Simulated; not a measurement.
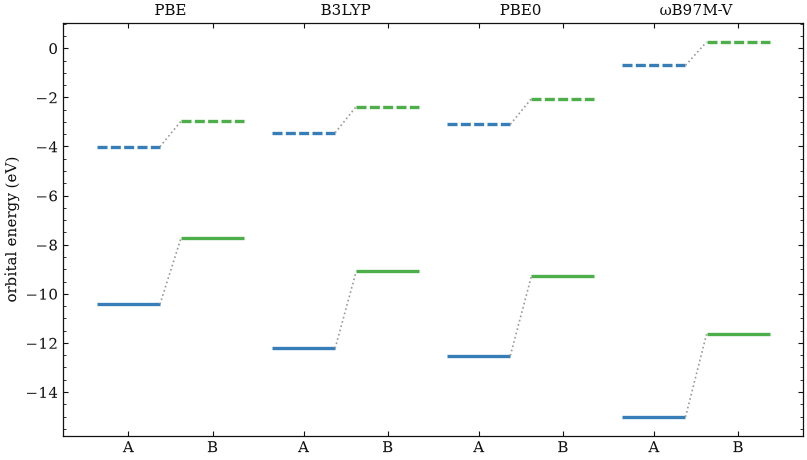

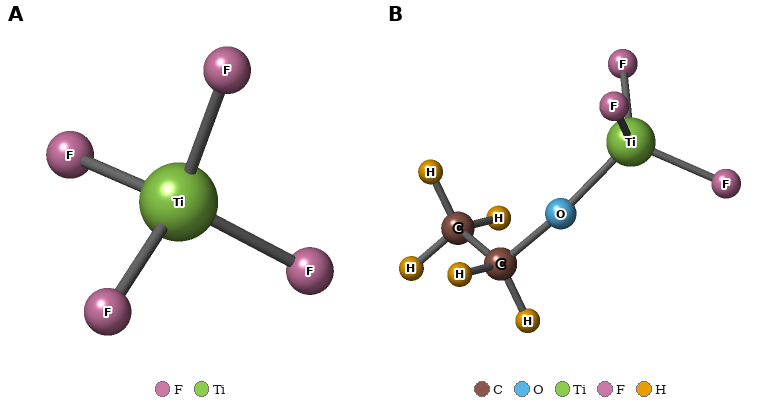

One change: A, TiF₄ (SMILES [F][Ti]([F])([F])[F]), becomes B, C₂H₅F₃OTi (SMILES CC[O][Ti]([F])([F])[F]). F on Ti is replaced by C₂H₅O (bound through O). HOMO (solid) and LUMO (dashed) computed in def2-TZVPP at PBE0-D4/def2-TZVP geometries, both minima by their frequencies, gas phase. Empty levels above zero depend strongly on the basis.

Q: What does the change do to HOMO and LUMO?

A: PBE: the HOMO rises by 2.69 eV, the LUMO rises by 1.04 eV, and the separation goes from 6.42 to 4.77 eV. B3LYP: the HOMO rises by 3.13 eV, the LUMO rises by 1.07 eV, and the separation goes from 8.78 to 6.71 eV. PBE0: the HOMO rises by 3.23 eV, the LUMO rises by 1.04 eV, and the separation goes from 9.42 to 7.23 eV. ωB97M-V: the HOMO rises by 3.37 eV, the LUMO rises by 0.95 eV, and the separation goes from 14.32 to 11.90 eV.

Q: Do the functionals agree on the effect?

A: They agree on the direction for both levels; the HOMO shift lies between 2.69 and 3.37 eV and the LUMO shift between 0.95 and 1.07 eV, while the separations themselves differ by up to 7.9 eV between functionals.

Known limits of this run: one conformer of each flexible molecule.
